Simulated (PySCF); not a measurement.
## Single-point calculation, with input and output: EuNH6

EuNH6 (Eu(H)3(NH3)), computed with RKS PBE0, Eu lcecp-1-SVP with ECP52, H def2-SVP, N def2-SVP; non-relativistic Hamiltonian with a scalar-relativistic core potential; density fitting (PySCF 2.14.0).

It belongs to a series of runs on one base structure; here: the relaxed geometry in its symmetry frame.

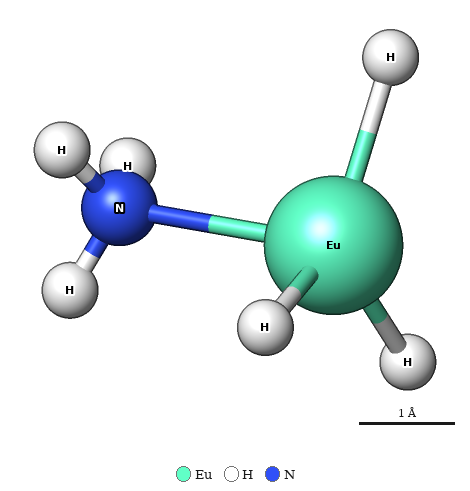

Figure 1. The structure (ball-and-stick view, seen at a tilt). Sticks mark near contacts.

**Input**
```python
mol = gto.M(atom='''
Eu     0.14564    -0.14564     0.14564
H      1.12803     1.38537     1.12803
H     -1.38537    -1.12803     1.12803
H      1.12803    -1.12803    -1.38537
N     -1.31962     1.31962    -1.31962
H     -1.93057     1.93057    -0.77269
H     -0.77269     1.93057    -1.93057
H     -1.93057     0.77269    -1.93057''',
    basis={'Eu': 'lcecp-1-SVP', 'H': 'def2-SVP', 'N': 'def2-SVP'},
    ecp={'Eu': 'lcecp-1-SVP'},
    charge=0, spin=0)
mf = dft.RKS(mol, xc='PBE0')
mf.grids.atom_grid = (50, 194)  # f atoms: at least (60, 302), unpruned
mf = mf.density_fit()  # Eu AutoAux, H def2-universal-JKFIT, N def2-universal-JKFIT
mf.conv_tol = 1e-08; mf.max_cycle = 55
mf.kernel(dm0)
```

The script is an equivalent of the set-up of the self-consistent field. The run itself was carried out by a driver, which started from the orbitals of the step before it where there was one and computed the further properties.

Run on 2 threads of Arm Neoverse V1, 24 GiB of memory available, shared host.

Launch command:
```bash
OMP_NUM_THREADS=2 python <driver script>
```

**What the program printed**
```
init E= -95.3345923418365
  HOMO = -0.156296364231228  LUMO = -0.0921377332877154  gap/eV = 1.74585
cycle= 1 E= -92.7218435203888  delta_E= 2.61  |g|= 1.58  |ddm|= 2.61
  HOMO = -0.214411158085216  LUMO = -0.171827792085416  gap/eV = 1.15875
cycle= 2 E= -84.5148802633474  delta_E= 8.21  |g|= 3.98  |ddm|= 8.13
  HOMO = -0.273144067614864  LUMO = -0.0686927266593785  gap/eV = 5.56340
cycle= 3 E= -93.4379421449972  delta_E= -8.92  |g|= 0.498  |ddm|= 7.85
  HOMO = -0.186800708514323  LUMO = -0.0310305816261049  gap/eV = 4.23872
cycle= 4 E= -93.4921254901459  delta_E= -0.0542  |g|= 0.135  |ddm|= 0.761
  HOMO = -0.227399408422359  LUMO = -0.0250883043955201  gap/eV = 5.50517
cycle= 5 E= -93.4979270246542  delta_E= -0.0058  |g|= 0.0284  |ddm|= 0.284
  HOMO = -0.227874409085909  LUMO = -0.0195102450169785  gap/eV = 5.66988
cycle= 6 E= -93.4982010204335  delta_E= -0.000274  |g|= 0.00616  |ddm|= 0.0622
  HOMO = -0.227502389583627  LUMO = -0.0203015712755735  gap/eV = 5.63822
cycle= 7 E= -93.4982169720379  delta_E= -1.6e-05  |g|= 0.00106  |ddm|= 0.0152
  HOMO = -0.227396972918953  LUMO = -0.0200371975342604  gap/eV = 5.64255
cycle= 8 E= -93.4982174128487  delta_E= -4.41e-07  |g|= 0.000365  |ddm|= 0.0026
  HOMO = -0.227413303420728  LUMO = -0.0200760826437174  gap/eV = 5.64193
cycle= 9 E= -93.4982174563006  delta_E= -4.35e-08  |g|= 4.58e-05  |ddm|= 0.00054
  HOMO = -0.227416832646045  LUMO = -0.0200736450471401  gap/eV = 5.64210
cycle= 10 E= -93.498217457922  delta_E= -1.62e-09  |g|= 9.05e-06  |ddm|= 0.000136
  HOMO = -0.227412358254284  LUMO = -0.020070655403735  gap/eV = 5.64206
```

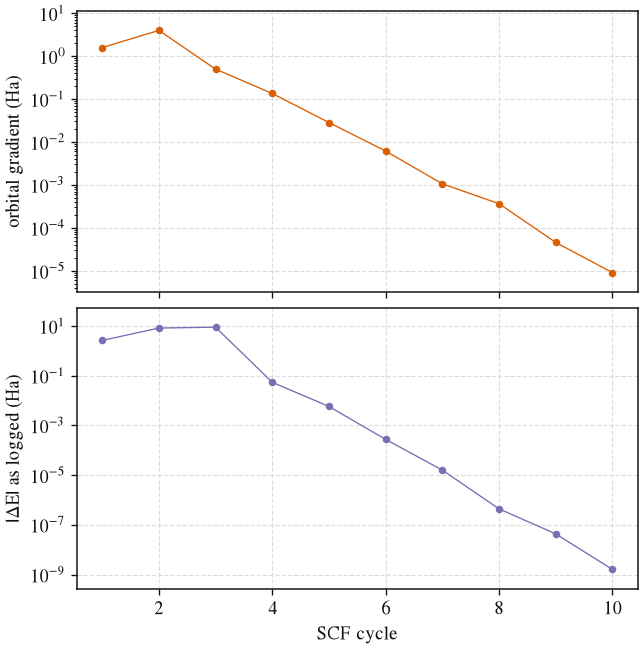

Figure 2. Convergence of the self-consistent field: orbital gradient and size of the energy change against the SCF cycle. The residual comes down, with one marked jump up, by a factor of about 2.5, at step 2.

```
Extra cycle  E= -93.4982174579912  delta_E= -6.93e-11  |g|= 3.56e-06  |ddm|= 2.86e-05
converged SCF energy = -93.4982174579912
```

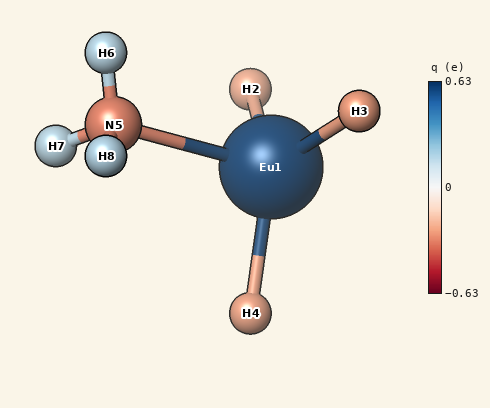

Figure 3. Mulliken charges, as the colour of each atom (ball-and-stick view, seen at a tilt; atoms are numbered from 1 in the order of the input). By element: Eu +0.60, H −0.27 to +0.17 and N −0.32 e.

**Results in brief**

| quantity | value |
| --- | --- |
| outcome | converged |
| total energy | −93.498217 hartree |
| HOMO | −6.19 eV |
| LUMO | −0.55 eV |
| dipole moment | 5.64 D |
| wall time | 1.5 s (CPU time 2.9 s) |
| peak memory | 0.79 GiB |
